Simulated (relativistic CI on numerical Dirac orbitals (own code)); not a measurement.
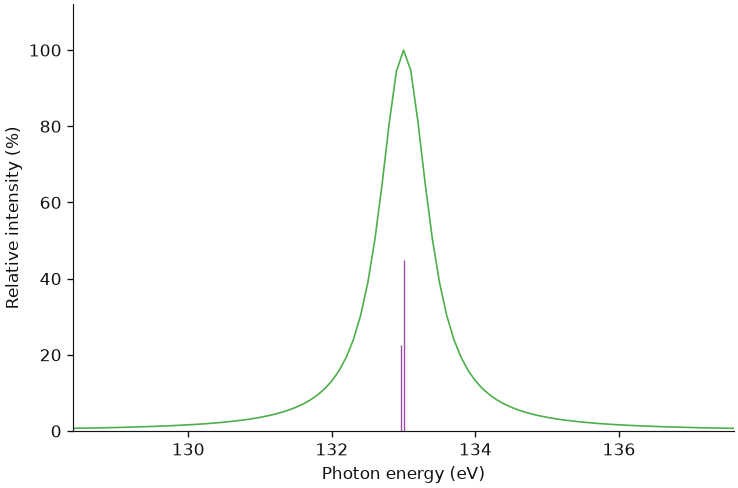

Computed core-level spectrum (absorption) of an ion of charge +4 in a field of D3d symmetry with B20 = −1,330, B40 = −2,100, B43 = 2,240, B60 = 1,020, B63 = 140, B66 = −60 cm⁻¹ (Wybourne parameters). Sticks are the strongest transitions, on a scale of their own. Multiplet model: relativistic Dirac–Coulomb–Breit theory, one configuration a step, Slater integrals scaled by 0.8, 300 K, Voigt broadening (Lorentzian 0.75 eV, Gaussian 0.2 eV full widths), computed with a radial Dirac CI code.

Identify the element and the shell or line.

Answer. N₄,₅ X-ray absorption of Ce⁴⁺ (cerium, Z = 58), initial configuration [Xe]. The main maxima lie at 133.0 eV (100), heights in % of the largest; the centroid is at 132.9 eV. The ground state has S = 0.00.

Known limits: free-ion energies, so absolute edge positions are off by a few eV from solids; core and valence shell share one n, so the strongest features autoionise and are far broader and can lie several eV off in experiment.
